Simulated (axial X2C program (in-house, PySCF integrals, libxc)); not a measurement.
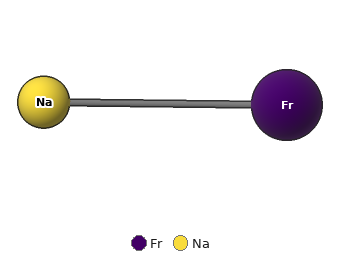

Figure 1. The molecule at the reference distance of 3.879 Å.

## Relativistic diatomic calculation for FrNa

FrNa, single determinant with Ω = 1 (not the lowest found). The distance is the PBE0 minimum at charge 0. Computed at this level: expectation values, HF and Kohn-Sham, two-component X2C with atomic mean-field Coulomb and Gaunt terms, Fr dyall-cv3z, Na dyall-cv3z (cores contracted) (axial X2C program (in-house, PySCF integrals, libxc)).

Input:
```
{"zs": [87, 11], "q": 0, "bas": ["dyall-cv3z", "dyall-cv3z"], "r0": 3.78, "levels": ["PBE0", "HF", "PBE", "B3LYP", "LDA"], "nst": 3}
```

The line is the task of a batch: nuclear charges, charge, bases, the levels to run, a first guess of the distance and further settings. This report covers the levels named above. The log is that of the reference distance.

Launched within a batch (the task file carries these settings):
```bash
python <driver script> task.json out
```

Log:
```
two-component X2C + atomic mean field  PBE0
basis functions 253  fitting functions 1250  grid points 5091
iter        total energy     max residual
   1     -24442.792959332     3.01e+00
   2     -24442.982097646     6.60e-02
   3     -24442.983221218     1.73e-02
   4     -24442.983482056     1.28e-02
   5     -24442.983539602     2.28e-03
   6     -24442.983543485     6.78e-04
   7     -24442.983544215     4.11e-04
   8     -24442.983544346     6.92e-05
   9     -24442.983544384     8.44e-05
  10     -24442.983544397     1.81e-05
  11     -24442.983544398     5.43e-06
converged
one-electron -33532.37252839  Coulomb 9437.08493725  exact exchange -111.57387522  xc functional -341.68887302  nuclear repulsion 130.55493448  atomic mean-field constant -24.98813950
```

Expectation values by level of theory:

```csv
quantity,PBE0,HF,PBE,B3LYP,LDA
effective field for an electron dipole moment (GV/cm),4.20,−0.751,4.36,1.43,2.89
field gradient at the first nucleus (a.u.),−0.283,−0.274,−0.317,−0.296,−0.335
field gradient at the second nucleus (a.u.),−0.0391,−0.0131,−0.0466,−0.0331,−0.0387
"A∥/gI, first nucleus (MHz)",4920,4380,4840,5100,5110
"A∥/gI, second nucleus (MHz)",307,288,315,350,344
```

Each column comes from one determinant with 2 or more unpaired spinors, which can mix states, in a basis with contracted cores. The levels disagree widely: the effective field runs from −0.751 to 4.36 GV/cm. They may not all have settled in the same state, and these values aren't reliable properties of the molecule.

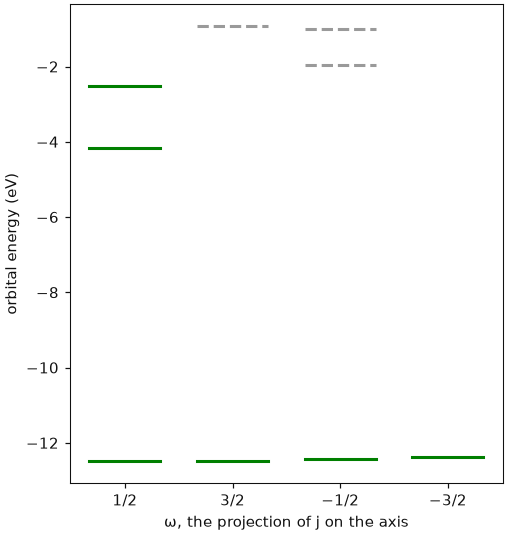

Figure 2. Orbital energies (PBE0) near the frontier at 3.88 Å, filled (solid) and empty (dashed). The highest filled spinor (1/2; 45 % Fr s, 26 % Na p) lies at −2.51 eV, the lowest empty one (−1/2; 43 % Fr s, 42 % Na s) at −1.95 eV.

Results in brief:

- outcome: converged; the levels of theory disagree widely
- hardware: 1 thread of Intel Xeon (Granite Rapids), 64 GiB of memory available, shared host
- wall time: 5.9 s
- peak memory: 0.55 GiB
